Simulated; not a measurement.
Input file:

```
crystal:
  periodic: [false, false, false]
  atoms:
    - {symbol: C, position_ang: [-0.235045, -1.958813, -0.037210]}
    - {symbol: C, position_ang: [-0.347227, -0.510330, 0.273488]}
    - {symbol: C, position_ang: [0.378848, 0.439850, -0.294911]}
    - {symbol: C, position_ang: [0.245059, 1.883865, 0.036436]}
    - {symbol: F, position_ang: [1.404409, 2.388535, 0.492560]}
    - {symbol: F, position_ang: [-0.081010, 2.604828, -1.050156]}
    - {symbol: F, position_ang: [-0.684742, 2.127984, 0.965975]}
    - {symbol: H, position_ang: [0.522753, -2.155006, -0.796749]}
    - {symbol: H, position_ang: [-1.193095, -2.350648, -0.391781]}
    - {symbol: H, position_ang: [0.019431, -2.525916, 0.863216]}
    - {symbol: H, position_ang: [-1.080860, -0.223082, 1.022126]}
    - {symbol: H, position_ang: [1.128478, 0.223333, -1.049096]}
basis:
  gaussian: {orbitals: def2-TZVPP}
hamiltonian: {xc: pbe0, dispersion: d4}
output: {orbitals: {seedname: orbitals}}
```

Launched as:

```sh
dft run in.yaml --threads 4 --pin off --events-out ev --progress --plain --max-ram 11315MiB
```

Geometry: PBE0-D4/def2-TZVP.

Level of theory: RKS PBE0-D4/def2-TZVPP.

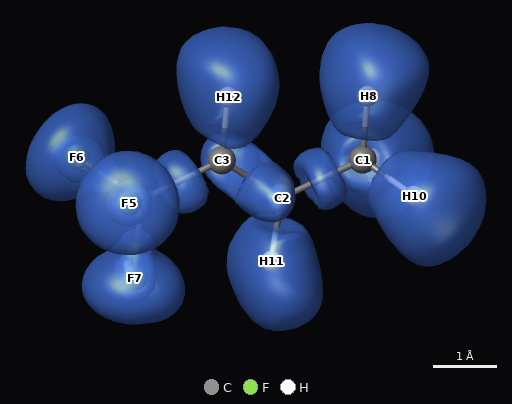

C₄H₅F₃ (SMILES CC=CC(F)(F)F). Isosurface of the ELF at 0.75 (blue), seen at a tilt. Only the valence region is drawn (cores and ρ < 0.01 e/Å³ removed).

### Describe the localisation domains.

The ELF exceeds this value in three regions between bonded C–C atoms (shared pairs), five regions around hydrogen nuclei and three regions on F in which the atom's valence shell and bonds are merged.

Values along some short contacts:
C–C (1.32 Å): the ELF peaks at about 0.90 between the atoms: a short, multiple covalent bond. C–F (1.34 Å): the ELF peaks at about 0.85 between the atoms; a shared but strongly polarised pair.

The PBE0-D4/def2-TZVPP single point behind this (12 atoms in its input) took 3.7 s of wall time on 4 threads of Arm Neoverse V2. The host was shared, so the time is rough. The program was a development build.
